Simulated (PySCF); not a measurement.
# Property calculation, with input and output: NH3O

- system: NH3O (hydroxylamine), SMILES NO
- method: HF/cc-pVDZ, RHF (PySCF 2.14.0)

The run did not end well. The geometry comes from this level: PBE0-D4/def2-TZVP.

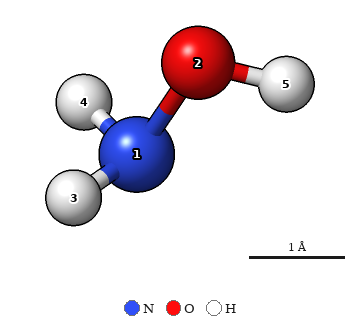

*The structure as given in the input (ball-and-stick view, seen at a tilt; atoms are numbered from 1 in the order of the input).*

The input (calc.py)
```python
import numpy
from pyscf import gto, scf, lo

molecule = gto.M(
    atom='geometry.xyz',
    max_memory=40,
    verbose=3,
    charge=0,
    basis='cc-pvdz',
)

mf = molecule.RHF()
mf.conv_tol = 1e-08
mf.direct_scf_tol = 0.0001
mf.max_cycle = 60
mf.kernel()

energy = mf.e_tot
print('E = %.10f Eh' % energy)
mf.analyze()
quad = mf.quad_moment()
occ = mf.mo_coeff[:, mf.mo_occ > 0]
iaos = lo.vec_lowdin(lo.iao.iao(molecule, occ), mf.get_ovlp())
c = iaos.T @ mf.get_ovlp() @ occ
pop_iao, q_iao = scf.hf.mulliken_pop(lo.iao.reference_mol(molecule), (c * mf.mo_occ[mf.mo_occ > 0]) @ c.T, numpy.eye(c.shape[0]), verbose=0)
print('IAO charges', numpy.round(q_iao, 4))
```

File geometry.xyz
```
5

N     -0.165120    -0.361290    -0.321170
O      0.364460     0.666040     0.508060
H     -0.162690    -1.190020     0.266770
H     -1.141650    -0.109840    -0.446210
H      1.105010     0.995100    -0.007440
```

Machine: 1 thread of Arm Neoverse V1, 24 GiB of memory available, shared host.

Run as:
```bash
OMP_NUM_THREADS=1 python calc.py
```

What the program printed
```
SCF not converged.
SCF energy = -130.990829592787
E = -130.9908295928 Eh
**** MO energy ****
MO #1   energy= -20.5743777258951  occ= 2
MO #2   energy= -15.5975768878666  occ= 2
MO #3   energy= -1.39173210462959  occ= 2
MO #4   energy= -1.07017807883628  occ= 2
MO #5   energy= -0.681582044363577 occ= 2
MO #6   energy= -0.667706834461455 occ= 2
MO #7   energy= -0.610469986572267 occ= 2
MO #8   energy= -0.471299434820497 occ= 2
MO #9   energy= -0.417487748148371 occ= 2
MO #10  energy= 0.190712269549466  occ= 0
MO #11  energy= 0.217453155411042  occ= 0
MO #12  energy= 0.257677415910689  occ= 0
MO #13  energy= 0.382724085080289  occ= 0
MO #14  energy= 0.757408972728832  occ= 0
MO #15  energy= 0.828831315291926  occ= 0
MO #16  energy= 0.843962106245716  occ= 0
MO #17  energy= 0.955318457103127  occ= 0
MO #18  energy= 0.985979655059989  occ= 0
MO #19  energy= 1.06085484012454   occ= 0
MO #20  energy= 1.19620131868826   occ= 0
MO #21  energy= 1.22527754813483   occ= 0
MO #22  energy= 1.27976922502446   occ= 0
MO #23  energy= 1.31907729360633   occ= 0
MO #24  energy= 1.43030995723412   occ= 0
MO #25  energy= 1.53895781903135   occ= 0
MO #26  energy= 1.64189963463553   occ= 0
MO #27  energy= 1.76461346123145   occ= 0
MO #28  energy= 1.85615319341884   occ= 0
MO #29  energy= 1.94640221825037   occ= 0
MO #30  energy= 2.17644561026539   occ= 0
MO #31  energy= 2.27244522811577   occ= 0
MO #32  energy= 2.32328161418309   occ= 0
MO #33  energy= 2.39497384506177   occ= 0
MO #34  energy= 2.44911131673521   occ= 0
MO #35  energy= 2.50672342695872   occ= 0
MO #36  energy= 2.7367030067707    occ= 0
MO #37  energy= 3.00700299999359   occ= 0
MO #38  energy= 3.22247897190421   occ= 0
MO #39  energy= 3.34719924169438   occ= 0
MO #40  energy= 3.35504305061531   occ= 0
MO #41  energy= 3.48703002053102   occ= 0
MO #42  energy= 3.7222918321374    occ= 0
MO #43  energy= 4.11080695290595   occ= 0
 ** Mulliken atomic charges  **
charge of    0N =     -0.27704
charge of    1O =     -0.46926
charge of    2H =      0.21050
charge of    3H =      0.20459
charge of    4H =      0.33121
Dipole moment(X, Y, Z, Debye): -0.31689, -0.53819, -0.31410
Traceless quadrupole moment (Debye*A):

IAO charges [-0.3831 -0.4929  0.2572  0.2501  0.3687]
```

Outcome

```json
{"quantity": "outcome", "value": "not converged"}
{"quantity": "total energy", "value": "−130.990830 hartree"}
{"quantity": "basis functions", "value": "43"}
{"quantity": "HOMO", "value": "−11.36 eV"}
{"quantity": "LUMO", "value": "5.19 eV"}
{"quantity": "dipole moment", "value": "0.70 D"}
{"quantity": "wall time", "value": "2.1 s"}
{"quantity": "peak memory", "value": "0.12 GiB"}
```

What went wrong

The run did not converge. Its last values are not results.
